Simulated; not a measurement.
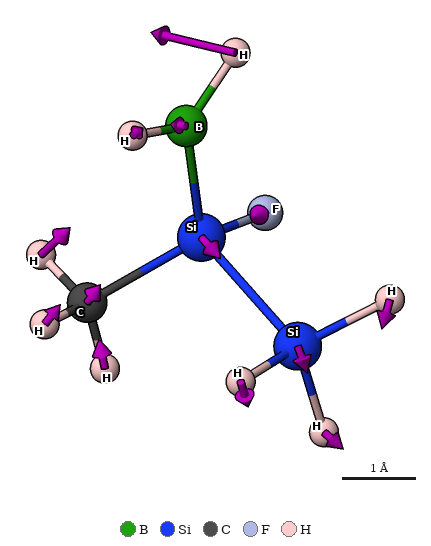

A relaxation of CH8BFSi2. The starting structure is drawn; purple arrows show the displacements, magnified 10 times. The two geometries are superimposed by the best rigid fit.

Style: ball-and-stick. Shown at a tilt.

The start comes from PBE-D4/def2-SVP.

Level of theory: RKS PBE0-D4/def2-TZVP. Set-up: force threshold 0.005 eV/Å; at most 150 steps.

Question: Which element moves most?

Answer: Hydrogen: up to 0.15 Å, against 0.05 Å for fluorine.

Question: What happened in the run?

Answer: An H atom moves most after the best rigid fit: 0.15 Å. Largest moves by element: H 0.15 Å, F 0.05 Å, Si 0.05 Å, C 0.04 Å, B 0.03 Å. Among the contacts that change: F–Si 1.657 → 1.616 Å, B–H 1.219 → 1.198 Å, Si–Si 2.383 → 2.364 Å, H–Si 1.508 → 1.489 Å. Bond angles that change, for instance: B–Si–Si 101.8° → 104.6°, B–Si–C 117.3° → 114.7°. After 11 accepted moves (12 points after the start) the energy has fallen by 6.44 kJ/mol. The largest force component goes from 0.89 to 0.0046 eV/Å. The line search rejected the trial step at point 10 of the run, counted from 0. The run took 47 s on 4 threads of Arm Neoverse V2 (shared host).
